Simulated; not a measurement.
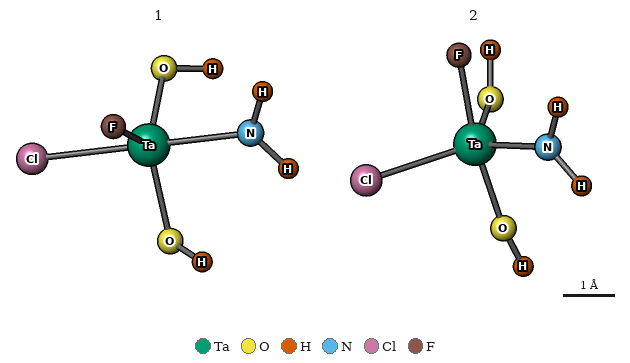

Two geometries of TaNH₄O₂ClF, drawn at one scale. One is the start of a relaxation, the other its converged end. Style: ball-and-stick. Shown at a tilt.

Computed with RKS PBE/def2-SVP. (no spin polarisation; force threshold 0.02 eV/Å; at most 40 steps)

> Which geometry has the lower energy?

Structure 2 is the relaxed one. The run prepares the start of a later molecular dynamics calculation, from a guessed geometry. Over 27 accepted moves (34 points after the start) the energy falls by 29.5 kcal/mol. Largest force component: 2 eV/Å at the start, 0.011 eV/Å at the end. The line search rejected the trial steps at points 12, 15, 19, 23, 26, 30, 33 of the run, counted from 0. The forces were under the threshold at step 32 (counted from 0), but the run went on from there. The atom that moves furthest after the best rigid fit is the F atom (1.90 Å). Largest moves by element: F 1.90 Å, Cl 1.53 Å, H 1.38 Å, O 0.80 Å, N 0.70 Å, Ta 0.23 Å. Among the contacts that change: N–Ta 2.160 → 1.983 Å, O–Ta 2.020 → 1.891 Å, Cl–Ta 2.470 → 2.351 Å, O–Ta 2.020 → 1.932 Å. Among the angles between lasting bonds that change: N–Ta–Cl 180.0° → 118.1°, Ta–O–H 109.5° → 169.9°, F–Ta–O 120.0° → 172.1°. Among other motions, groups turn about O–Ta by about 115°.

Cost: the PBE/def2-SVP relaxation behind this (10 atoms in its input) took 59 s on 4 threads of Arm Neoverse V2, with a peak memory of 0.2 GiB. Command: `dft run input.yaml --threads 4 --pin off --max-ram 5120MiB --backend cpu --events-out ev --progress --plain --runs-dir out`. The host was shared with other jobs. The program was a development build.
